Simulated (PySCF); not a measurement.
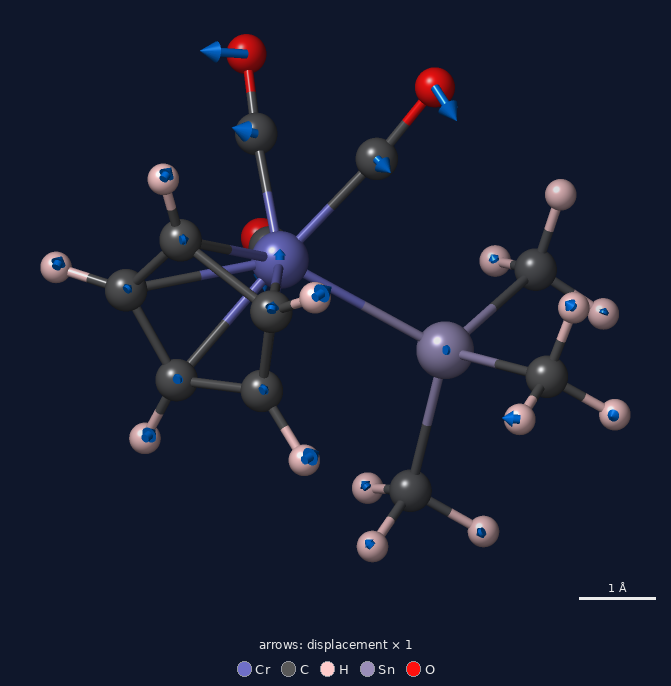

This is a relaxation of C11H14CrO3Sn. The starting structure is drawn; blue arrows show the displacements, at their true length. The two geometries are superimposed by the best rigid fit.

Style: ball-and-stick. Shown from a free direction.

The start comes from GFN2-xTB. Its atoms were then displaced at random by about 0.03 Å.

All numbers below come from PBE0-D3(BJ)/def2-SVP geometry optimisation, gas phase (PySCF 2.14.0, density-fitted response routines). 

Describe the change and its energy.

Answer. The atom that moves furthest after the best rigid fit is an O atom (0.72 Å). By element the largest moves are O 0.72 Å, C 0.39 Å, H 0.35 Å, Cr 0.15 Å, Sn 0.09 Å. Among the contacts that change: C–C 1.850 → 2.390 Å, C–C 1.907 → 2.388 Å, C–C 1.563 → 1.418 Å, Cr–Sn 2.587 → 2.728 Å. Among the angles between lasting bonds that change: Cr–C–H 134.8° → 124.1°, Cr–C–H 132.6° → 123.4°, C–C–H 135.1° → 126.0°. Over 9 geometry steps the energy falls by 286.6 kJ/mol.

Time and hardware: the PBE0-D3(BJ)/def2-SVP geometry optimisation behind this (30 atoms in its input) took 14 min (wall time) on 2 threads of Intel Xeon Platinum 8259CL, with a peak memory of 3.4 GiB. The host was shared, so the time is rough.
